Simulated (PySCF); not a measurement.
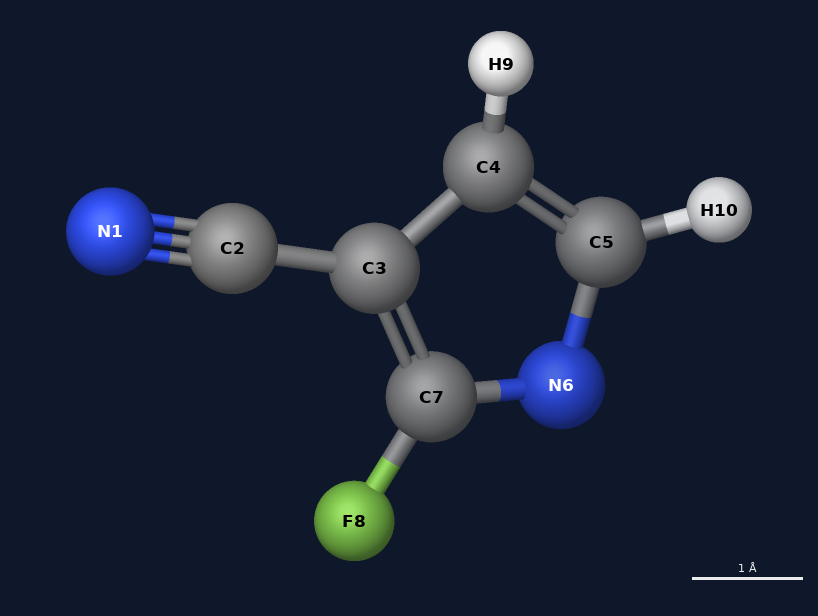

Orthographic view with a scale bar. The species has charge −1 and is a spin singlet. Geometry: a frame of a GFN2-xTB molecular-dynamics simulation, not a minimum.

Write Cartesian coordinates in Å in the frame of the picture: x to the right, y up, z towards the viewer, origin at the mean of the atomic positions.

```xyz
10
C5H2FN2
N   -2.99   0.38   1.01
C   -1.88   0.23   0.72
C   -0.58   0.05   0.27
C    0.47   0.97   0.12
C    1.50   0.28  -0.55
N    1.13  -1.02  -0.85
C   -0.05  -1.13  -0.36
F   -0.76  -2.27  -0.52
H    0.58   1.92   0.65
H    2.58   0.58  -0.49
```

The PBE0/pcSseg-1 NMR shielding run behind this (10 atoms in its input) took 38 s (wall time) on one thread (processor not recorded).
